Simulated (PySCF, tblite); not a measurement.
# CCl2 (triplet): changes of charge, part 2 of 4

tblite 0.8.0 and PySCF 2.14.0. Atoms count from 0. Earlier steps stand in the parts before.

## Step 12: Single point (CCl₂ (triplet)): wB97X-D3(BJ)/ma-def2-TZVP

Geometry: PBE0-D3(BJ)/ma-def2-SVP, that of another charge or spin state.

Job settings and geometry (Å):

```
{"job": {"kind": "sp", "xc": "wB97X", "basis": "ma-def2-TZVP", "d3": "d3bj", "grid": 2}, "charge": 0, "multiplicity": 3}
Cl    -1.457180    -0.209543    -0.014884
C      0.013435     0.396205    -0.035063
Cl     1.489243    -0.196206    -0.003504
```

The log of the run:

```text
coarse grid: 4336 points
cycle   1  E = -958.3931868831  dE =  6.378e-01  |g| = 2.500e-01  |ddm| = 1.318e+00
cycle   2  E = -958.4047010344  dE = -1.151e-02  |g| = 2.409e-01  |ddm| = 3.818e-01
cycle   3  E = -958.4319408341  dE = -2.724e-02  |g| = 3.219e-02  |ddm| = 1.500e-01
cycle   4  E = -958.4330316338  dE = -1.091e-03  |g| = 1.380e-02  |ddm| = 6.438e-02
cycle   5  E = -958.4333026647  dE = -2.710e-04  |g| = 4.534e-03  |ddm| = 3.719e-02
cycle   6  E = -958.4333537623  dE = -5.110e-05  |g| = 1.474e-03  |ddm| = 2.037e-02
cycle   7  E = -958.4333598498  dE = -6.088e-06  |g| = 4.994e-04  |ddm| = 8.132e-03
final grid: 34704 points
cycle   8  E = -958.4242829338  dE = -2.023e-05  |g| = 4.093e-03  |ddm| = 1.083e-02
cycle   9  E = -958.4242847210  dE = -1.787e-06  |g| = 1.972e-03  |ddm| = 2.803e-03
cycle  10  E = -958.4242854903  dE = -7.693e-07  |g| = 3.747e-04  |ddm| = 1.269e-03
cycle  11  E = -958.4242855791  dE = -8.880e-08  |g| = 1.387e-04  |ddm| = 3.677e-04
cycle  12  E = -958.4242856137  dE = -3.461e-08  |g| = 4.384e-05  |ddm| = 4.701e-04
cycle  13  E = -958.4242856185  dE = -4.784e-09  |g| = 1.339e-05  |ddm| = 2.185e-04
converged SCF energy = -958.4242856185
```

It took 3.5 s on 1 thread of Arm Neoverse V1, shared host.

## Step 13: Single point (CCl2+ (doublet), Cl[C]=[Cl+]): wB97X-D3(BJ)/ma-def2-TZVP

Geometry: PBE0-D3(BJ)/ma-def2-SVP.

Job settings and geometry (Å):

```
{"job": {"kind": "sp", "xc": "wB97X", "basis": "ma-def2-TZVP", "d3": "d3bj", "grid": 2}, "charge": 1, "multiplicity": 2}
Cl    -1.457180    -0.209543    -0.014884
C      0.013435     0.396205    -0.035063
Cl     1.489243    -0.196206    -0.003504
```

The log of the run:

```text
coarse grid: 4336 points
cycle   1  E = -957.9795915647  dE =  1.051e+00  |g| = 4.905e-01  |ddm| = 1.188e+00
cycle   2  E = -957.9523535291  dE =  2.724e-02  |g| = 6.294e-01  |ddm| = 7.216e-01
cycle   3  E = -958.1289538604  dE = -1.766e-01  |g| = 6.386e-02  |ddm| = 3.411e-01
cycle   4  E = -958.1305730674  dE = -1.619e-03  |g| = 1.946e-02  |ddm| = 7.429e-02
cycle   5  E = -958.1309636572  dE = -3.906e-04  |g| = 5.968e-03  |ddm| = 3.498e-02
cycle   6  E = -958.1310579243  dE = -9.427e-05  |g| = 2.390e-03  |ddm| = 2.068e-02
cycle   7  E = -958.1310757942  dE = -1.787e-05  |g| = 9.672e-04  |ddm| = 1.012e-02
cycle   8  E = -958.1310778939  dE = -2.100e-06  |g| = 3.351e-04  |ddm| = 3.071e-03
final grid: 34704 points
cycle   9  E = -958.1218160068  dE = -2.057e-05  |g| = 3.970e-03  |ddm| = 1.134e-02
cycle  10  E = -958.1218173775  dE = -1.371e-06  |g| = 1.931e-03  |ddm| = 2.439e-03
cycle  11  E = -958.1218180932  dE = -7.156e-07  |g| = 5.538e-04  |ddm| = 1.228e-03
cycle  12  E = -958.1218182654  dE = -1.723e-07  |g| = 1.435e-04  |ddm| = 3.712e-04
cycle  13  E = -958.1218183173  dE = -5.184e-08  |g| = 5.598e-05  |ddm| = 3.519e-04
cycle  14  E = -958.1218183286  dE = -1.132e-08  |g| = 1.852e-05  |ddm| = 1.992e-04
cycle  15  E = -958.1218183297  dE = -1.092e-09  |g| = 5.576e-06  |ddm| = 5.985e-05
converged SCF energy = -958.1218183297
```

Wall time 3.7 s (1 thread of Arm Neoverse V1, shared host).

## Step 14: Single point (CCl₂ (triplet)): wB97X-D3(BJ)/ma-def2-TZVP in water

Geometry: PBE0-D3(BJ)/ma-def2-SVP.

Job settings and geometry (Å):

```
{"job": {"kind": "sp", "xc": "wB97X", "basis": "ma-def2-TZVP", "d3": "d3bj", "grid": 2, "solvent": "water"}, "charge": 0, "multiplicity": 3}
Cl    -1.498458    -0.249926    -0.006801
C      0.005973     0.485385    -0.020229
Cl     1.515520    -0.239100     0.000850
```

The log of the run:

```text
final grid: 34704 points
cycle   1  E = -958.4316945495  dE = -2.359e-05  |g| = 2.801e-03  |ddm| = 1.841e-02
cycle   2  E = -958.4316969100  dE = -2.361e-06  |g| = 2.155e-03  |ddm| = 5.735e-03
cycle   3  E = -958.4316991669  dE = -2.257e-06  |g| = 3.465e-04  |ddm| = 1.607e-03
cycle   4  E = -958.4316993021  dE = -1.352e-07  |g| = 1.040e-04  |ddm| = 8.939e-04
cycle   5  E = -958.4316993247  dE = -2.255e-08  |g| = 2.904e-05  |ddm| = 3.989e-04
cycle   6  E = -958.4316993269  dE = -2.220e-09  |g| = 9.491e-06  |ddm| = 1.117e-04
converged SCF energy = -958.4316993269
```

Run time: 2.3 s. Hardware: 1 thread of Arm Neoverse V1, shared host.

## Step 15: Single point (CCl2+ (doublet), Cl[C]=[Cl+]): wB97X-D3(BJ)/ma-def2-TZVP in water

Geometry: PBE0-D3(BJ)/ma-def2-SVP.

Job settings and geometry (Å):

```
{"job": {"kind": "sp", "xc": "wB97X", "basis": "ma-def2-TZVP", "d3": "d3bj", "grid": 2, "solvent": "water"}, "charge": 1, "multiplicity": 2}
Cl    -1.457180    -0.209543    -0.014884
C      0.013435     0.396205    -0.035063
Cl     1.489243    -0.196206    -0.003504
```

The log of the run:

```text
final grid: 34704 points
cycle   1  E = -958.2208899610  dE = -2.124e-04  |g| = 1.136e-02  |ddm| = 4.093e-02
cycle   2  E = -958.2209010417  dE = -1.108e-05  |g| = 1.062e-02  |ddm| = 1.619e-02
cycle   3  E = -958.2209534318  dE = -5.239e-05  |g| = 1.129e-03  |ddm| = 6.621e-03
cycle   4  E = -958.2209541016  dE = -6.698e-07  |g| = 2.619e-04  |ddm| = 1.544e-03
cycle   5  E = -958.2209541916  dE = -8.995e-08  |g| = 4.118e-05  |ddm| = 1.033e-03
cycle   6  E = -958.2209541947  dE = -3.143e-09  |g| = 1.803e-05  |ddm| = 1.055e-04
converged SCF energy = -958.2209541947
```

Wall time 2.2 s (1 thread of Arm Neoverse V1, shared host).

## Step 16: Single point (CCl₂+ (quartet)): wB97X-D3(BJ)/ma-def2-TZVP

Geometry: PBE0-D3(BJ)/ma-def2-SVP, that of another charge or spin state.

Job settings and geometry (Å):

```
{"job": {"kind": "sp", "xc": "wB97X", "basis": "ma-def2-TZVP", "d3": "d3bj", "grid": 2}, "charge": 1, "multiplicity": 4}
Cl    -1.498458    -0.249926    -0.006801
C      0.005973     0.485385    -0.020229
Cl     1.515520    -0.239100     0.000850
```

The log of the run:

```text
coarse grid: 4336 points
cycle   1  E = -957.8797927530  dE =  8.911e-01  |g| = 3.832e-01  |ddm| = 1.316e+00
cycle   2  E = -957.9365257519  dE = -5.673e-02  |g| = 3.005e-01  |ddm| = 6.015e-01
cycle   3  E = -957.9774985760  dE = -4.097e-02  |g| = 6.761e-02  |ddm| = 2.026e-01
cycle   4  E = -957.9799025725  dE = -2.404e-03  |g| = 2.312e-02  |ddm| = 7.989e-02
cycle   5  E = -957.9805036956  dE = -6.011e-04  |g| = 6.848e-03  |ddm| = 3.822e-02
cycle   6  E = -957.9806318266  dE = -1.281e-04  |g| = 2.987e-03  |ddm| = 2.165e-02
cycle   7  E = -957.9806600197  dE = -2.819e-05  |g| = 1.360e-03  |ddm| = 1.128e-02
cycle   8  E = -957.9806650322  dE = -5.012e-06  |g| = 4.871e-04  |ddm| = 4.950e-03
final grid: 34704 points
cycle   9  E = -957.9724337868  dE = -2.108e-05  |g| = 3.884e-03  |ddm| = 1.183e-02
cycle  10  E = -957.9724354809  dE = -1.694e-06  |g| = 1.740e-03  |ddm| = 2.322e-03
cycle  11  E = -957.9724361242  dE = -6.434e-07  |g| = 4.184e-04  |ddm| = 1.167e-03
cycle  12  E = -957.9724362645  dE = -1.403e-07  |g| = 1.774e-04  |ddm| = 3.785e-04
cycle  13  E = -957.9724363533  dE = -8.881e-08  |g| = 5.890e-05  |ddm| = 5.495e-04
cycle  14  E = -957.9724363678  dE = -1.452e-08  |g| = 2.189e-05  |ddm| = 2.544e-04
cycle  15  E = -957.9724363696  dE = -1.736e-09  |g| = 8.978e-06  |ddm| = 7.753e-05
converged SCF energy = -957.9724363696
```

It took 3.8 s on 1 thread of Arm Neoverse V1, shared host.

## Step 17: Single point (CCl₂− (doublet)): wB97X-D3(BJ)/ma-def2-TZVP

Geometry: PBE0-D3(BJ)/ma-def2-SVP, that of another charge or spin state.

Job settings and geometry (Å):

```
{"job": {"kind": "sp", "xc": "wB97X", "basis": "ma-def2-TZVP", "d3": "d3bj", "grid": 2}, "charge": -1, "multiplicity": 2}
Cl    -1.498458    -0.249926    -0.006801
C      0.005973     0.485385    -0.020229
Cl     1.515520    -0.239100     0.000850
```

The log of the run:

```text
coarse grid: 4336 points
cycle   1  E = -958.4565545124  dE =  3.143e-01  |g| = 2.034e-01  |ddm| = 1.309e+00
cycle   2  E = -958.4867613925  dE = -3.021e-02  |g| = 1.036e-01  |ddm| = 5.961e-01
cycle   3  E = -958.4911323989  dE = -4.371e-03  |g| = 2.889e-02  |ddm| = 1.269e-01
cycle   4  E = -958.4920501740  dE = -9.178e-04  |g| = 1.493e-02  |ddm| = 8.070e-02
cycle   5  E = -958.4924082395  dE = -3.581e-04  |g| = 8.119e-03  |ddm| = 5.912e-02
cycle   6  E = -958.4925495315  dE = -1.413e-04  |g| = 2.319e-03  |ddm| = 4.755e-02
cycle   7  E = -958.4925772197  dE = -2.769e-05  |g| = 6.331e-04  |ddm| = 3.176e-02
cycle   8  E = -958.4925788838  dE = -1.664e-06  |g| = 2.312e-04  |ddm| = 7.985e-03
final grid: 34704 points
cycle   9  E = -958.4841516831  dE = -2.129e-05  |g| = 4.309e-03  |ddm| = 1.486e-02
cycle  10  E = -958.4841538305  dE = -2.147e-06  |g| = 2.039e-03  |ddm| = 4.010e-03
cycle  11  E = -958.4841546352  dE = -8.046e-07  |g| = 2.440e-04  |ddm| = 1.532e-03
cycle  12  E = -958.4841547049  dE = -6.975e-08  |g| = 1.357e-04  |ddm| = 7.485e-04
cycle  13  E = -958.4841547445  dE = -3.958e-08  |g| = 6.302e-05  |ddm| = 8.419e-04
cycle  14  E = -958.4841547600  dE = -1.547e-08  |g| = 2.207e-05  |ddm| = 7.214e-04
cycle  15  E = -958.4841547623  dE = -2.289e-09  |g| = 7.147e-06  |ddm| = 3.579e-04
converged SCF energy = -958.4841547623
```

Wall time 3.9 s (1 thread of Arm Neoverse V1, shared host).

## Step 18: Optimising the geometry with GFN2-xTB

This step treats CCl₂− (doublet), labelled `Cl[C-]Cl` (the label fixes atoms and charge, not where charge and spin sit).

Job settings and geometry (Å):

```
{"job": {"kind": "relax", "xc": "GFN2-xTB", "basis": "xTB"}, "charge": -1, "multiplicity": 2}
Cl    -1.482200    -0.256000    -0.012100
C     -0.004800     0.494000    -0.043200
Cl     1.533000    -0.246700     0.004000
```

The log of the run:

```text
step      E/eV     max force
  0    -308.04678    4.551
  1    -308.45683    2.773
  2    -308.70009    0.699
  3    -308.72501    0.659
  4    -308.74802    0.681
  5    -308.77820    0.553
  6    -308.79498    0.320
  7    -308.79892    0.069
  8    -308.79914    0.020
  9    -308.79915    0.015
 10    -308.79916    0.002
```

Along the way:

```csv
step,energy from step 0 (eV),largest force (eV/Å)
0,0.0000,4.5511
1,-0.4101,2.7734
2,-0.6533,0.6990
3,-0.6782,0.6588
4,-0.7012,0.6810
5,-0.7314,0.5526
6,-0.7482,0.3202
7,-0.7521,0.0694
8,-0.7524,0.0201
9,-0.7524,0.0153
10,-0.7524,0.0022
```

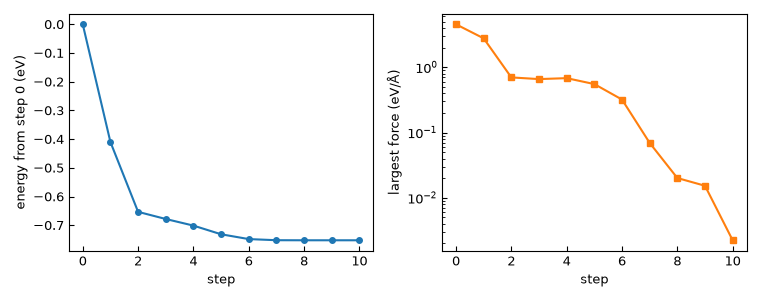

Energy and force, step by step.

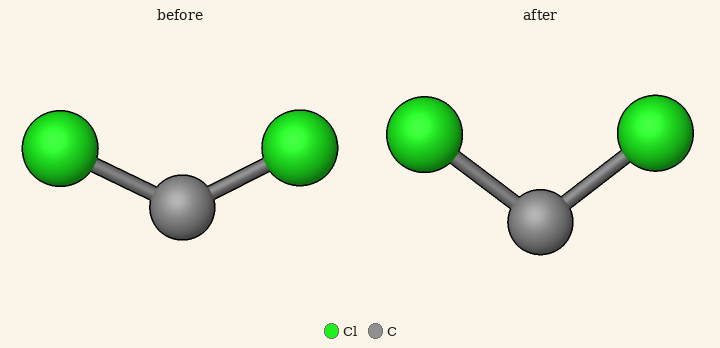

Before and after, at one scale.

Close pairs (by a distance rule), those that changed most:

| bond | before (Å) | after (Å) | change (Å) |
| --- | --- | --- | --- |
| Cl0–C1 | 1.657 | 1.828 | +0.171 |
| C1–Cl2 | 1.708 | 1.828 | +0.121 |

The end geometry stands in the next job.

## Step 19: Infrared spectrum with GFN2-xTB

Job settings and geometry (Å):

```
{"job": {"kind": "ir", "xc": "GFN2-xTB", "basis": "xTB"}, "charge": -1, "multiplicity": 2}
Cl    -1.434852    -0.381710    -0.005237
C      0.010988     0.736437    -0.055858
Cl     1.469861    -0.363444     0.009809
```

The log of the run:

```text
mode    cm-1     km/mol
  1     256.4      0.25
  2     501.5     76.26
  3     628.3      0.48
ZPE 8.292  H(298)-E 20.427  G(298)-E -61.935 kJ/mol  S 276.24 J/(mol K)
```

Which atoms move in the most intense modes:

```csv
cm⁻¹,km/mol,atoms
256,0.2,"Cl0 46 %, Cl2 46 %"
502,76.3,"C1 79 %, Cl0 11 %, Cl2 11 %"
628,0.5,"C1 77 %, Cl2 12 %, Cl0 12 %"
```

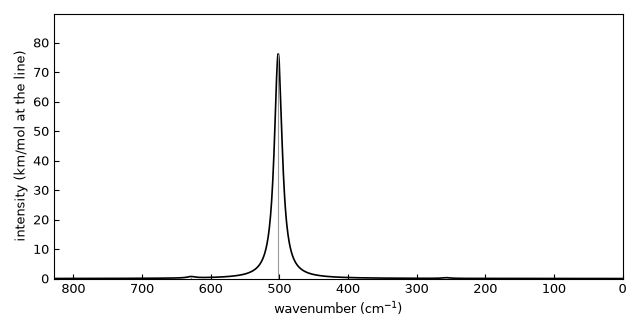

The infrared spectrum from these modes, unscaled. Lines are broadened to a width of 14 cm⁻¹ (Lorentzian).

## Step 20: Relaxing the molecule at PBE0-D3(BJ)/ma-def2-SVP

This step treats CCl₂− (doublet), labelled `Cl[C-]Cl` (the label fixes atoms and charge, not where charge and spin sit).

Job settings and geometry (Å):

```
{"job": {"xc": "PBE0", "basis": "ma-def2-SVP", "d3": "d3bj", "grid": 1, "kind": "geom"}, "charge": -1, "multiplicity": 2}
Cl    -1.434852    -0.381710    -0.005237
C      0.010988     0.736437    -0.055858
Cl     1.469861    -0.363444     0.009809
```

The log of the run:

```text
step   0  E = -957.79771237  max force = 0.017578
step   1  E = -957.79923031  max force = 0.003002
step   2  E = -957.79929349  max force = 0.000354
step   3  E = -957.79929437  max force = 0.000020
optimisation converged
```

Run time: 5.1 s. Hardware: 1 thread of Arm Neoverse V1, shared host.

Along the way:

| step | energy from step 0 (eV) | largest force component (eV/Å) |
| --- | --- | --- |
| 0 | 0.0000 | 0.9039 |
| 1 | -0.0413 | 0.1544 |
| 2 | -0.0430 | 0.0182 |
| 3 | -0.0430 | 0.0010 |

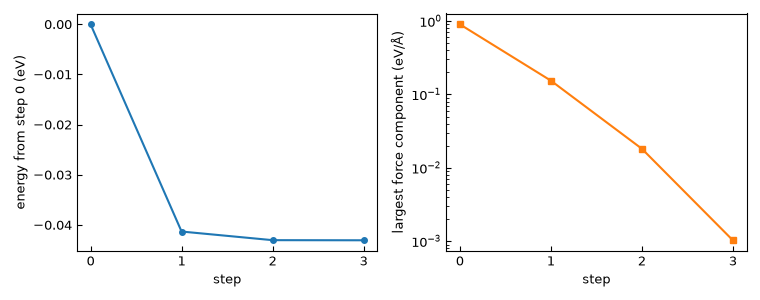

Energy and largest force along the relaxation.

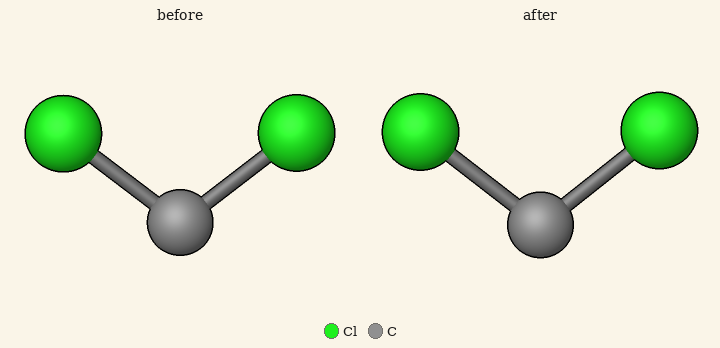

Before and after, at one scale.

Close pairs (by a distance rule), those that changed most:

```
  bond  before (Å)  after (Å)  change (Å)
C1–Cl2       1.828      1.891      +0.062
Cl0–C1       1.828      1.890      +0.062
```

The final coordinates are the input of the step that follows.

```
                         at the end point                 value
  point group (found at 0.08 Å tolerance)                   C2v
rotational constants (GHz, main isotopes)  36.247, 3.266, 2.996
                                     ⟨S²⟩                 0.756
```

## Step 21: Harmonic vibrations (CCl₂− (doublet), Cl[C-]Cl): PBE0-D3(BJ)/ma-def2-SVP

Job settings and geometry (Å):

```
{"job": {"xc": "PBE0", "basis": "ma-def2-SVP", "d3": "d3bj", "grid": 2, "kind": "hessian"}, "charge": -1, "multiplicity": 2}
Cl    -1.468881    -0.405873    -0.006905
C      0.008114     0.772761    -0.059361
Cl     1.505949    -0.378540     0.014378
```

The log of the run:

```text
coarse grid: 4336 points
cycle   1  E = -957.6720611405  dE = -1.059e-01  |g| = 2.082e-01  |ddm| = 1.403e+00
cycle   2  E = -957.6643475041  dE =  7.714e-03  |g| = 2.621e-01  |ddm| = 5.811e-01
cycle   3  E = -957.7005200577  dE = -3.617e-02  |g| = 5.434e-02  |ddm| = 3.636e-01
cycle   4  E = -957.7024594596  dE = -1.939e-03  |g| = 1.558e-02  |ddm| = 1.315e-01
cycle   5  E = -957.7026491894  dE = -1.897e-04  |g| = 3.656e-03  |ddm| = 2.847e-02
cycle   6  E = -957.7026646085  dE = -1.542e-05  |g| = 1.198e-03  |ddm| = 1.072e-02
cycle   7  E = -957.7026663548  dE = -1.746e-06  |g| = 2.931e-04  |ddm| = 3.742e-03
final grid: 34704 points
cycle   8  E = -957.7992809877  dE = -5.376e-06  |g| = 1.456e-03  |ddm| = 7.223e-03
cycle   9  E = -957.7992807033  dE =  2.843e-07  |g| = 1.628e-03  |ddm| = 5.621e-03
cycle  10  E = -957.7992823115  dE = -1.608e-06  |g| = 4.089e-04  |ddm| = 3.131e-03
cycle  11  E = -957.7992824060  dE = -9.446e-08  |g| = 4.089e-05  |ddm| = 5.470e-04
cycle  12  E = -957.7992824080  dE = -1.964e-09  |g| = 1.868e-05  |ddm| = 1.428e-04
cycle  13  E = -957.7992824086  dE = -6.135e-10  |g| = 4.922e-06  |ddm| = 1.087e-04
cycle  14  E = -957.7992824086  dE = -6.776e-11  |g| = 2.340e-06  |ddm| = 3.856e-05
converged SCF energy = -957.7992824086

mode    cm-1
  1     245.4
  2     454.2
  3     558.0
ZPE 7.522  H(298)-E 19.900  G(298)-E -63.121 kJ/mol  S 278.45 J/(mol K)
```

It took 19 s on 1 thread of Arm Neoverse V1, shared host; peak memory 0.77 GiB.

Zero-point energy 7.52 kJ/mol (xTB gave 8.29).

## Step 22: Single point (CCl2 (triplet)): wB97X-D3(BJ)/ma-def2-TZVP

Geometry: PBE0-D3(BJ)/ma-def2-SVP, that of another charge or spin state.

Job settings and geometry (Å):

```
{"job": {"kind": "sp", "xc": "wB97X", "basis": "ma-def2-TZVP", "d3": "d3bj", "grid": 2}, "charge": 0, "multiplicity": 3}
Cl    -1.468881    -0.405873    -0.006905
C      0.008114     0.772761    -0.059361
Cl     1.505949    -0.378540     0.014378
```

The log of the run:

```text
coarse grid: 4336 points
cycle   1  E = -958.2866527564  dE =  1.609e-02  |g| = 3.898e-01  |ddm| = 1.057e+00
cycle   2  E = -958.2431391992  dE =  4.351e-02  |g| = 5.390e-01  |ddm| = 6.345e-01
cycle   3  E = -958.3910831160  dE = -1.479e-01  |g| = 3.844e-02  |ddm| = 3.168e-01
cycle   4  E = -958.3930697777  dE = -1.987e-03  |g| = 1.847e-02  |ddm| = 6.008e-02
cycle   5  E = -958.3937615009  dE = -6.917e-04  |g| = 8.363e-03  |ddm| = 3.836e-02
cycle   6  E = -958.3939906964  dE = -2.292e-04  |g| = 3.576e-03  |ddm| = 2.602e-02
cycle   7  E = -958.3940441272  dE = -5.343e-05  |g| = 1.575e-03  |ddm| = 1.314e-02
cycle   8  E = -958.3940546251  dE = -1.050e-05  |g| = 5.548e-04  |ddm| = 6.268e-03
cycle   9  E = -958.3940558752  dE = -1.250e-06  |g| = 1.779e-04  |ddm| = 2.240e-03
final grid: 34704 points
cycle  10  E = -958.3855677712  dE = -2.022e-05  |g| = 4.210e-03  |ddm| = 9.616e-03
cycle  11  E = -958.3855693043  dE = -1.533e-06  |g| = 2.289e-03  |ddm| = 2.998e-03
cycle  12  E = -958.3855705855  dE = -1.281e-06  |g| = 5.398e-04  |ddm| = 1.629e-03
cycle  13  E = -958.3855707773  dE = -1.919e-07  |g| = 1.589e-04  |ddm| = 4.211e-04
cycle  14  E = -958.3855708325  dE = -5.515e-08  |g| = 7.104e-05  |ddm| = 3.377e-04
cycle  15  E = -958.3855708484  dE = -1.587e-08  |g| = 3.184e-05  |ddm| = 2.081e-04
cycle  16  E = -958.3855708529  dE = -4.519e-09  |g| = 9.191e-06  |ddm| = 1.447e-04
converged SCF energy = -958.3855708529
```

Run time: 3.9 s. Hardware: 1 thread of Arm Neoverse V1, shared host.

(Continued in part 3 of 4.)
